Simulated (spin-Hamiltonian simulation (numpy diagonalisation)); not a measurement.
# Magnetic moment of Cr⁵⁺ against temperature and field

Computed from a spin Hamiltonian for Cr⁵⁺ in a powder, as isolated centres without exchange between them. Spin S = 1/2; g = 1.9773, 1.9813 and 1.9924 along x, y and z. χ is taken as moment over field at 0.5 T.

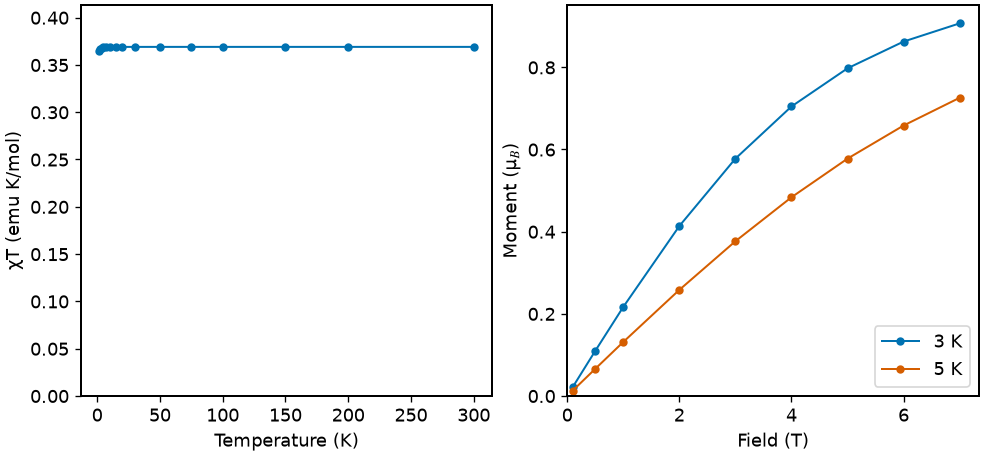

At 300 K χT is 0.369 emu K/mol, an effective moment of 1.72 μ_B. Free spins with S = 1/2 and these g values give the same: N_A μ_B² g² S(S + 1)/3k_B = 0.369. On cooling to 1.8 K it falls by 1.1 %. The field of 0.5 T used here begins to saturate the spins at such temperatures, which accounts for it. At 3 K and 7 T the moment is 0.91 μ_B, short of g S = 0.99 μ_B, as the temperature still disorders the spins.
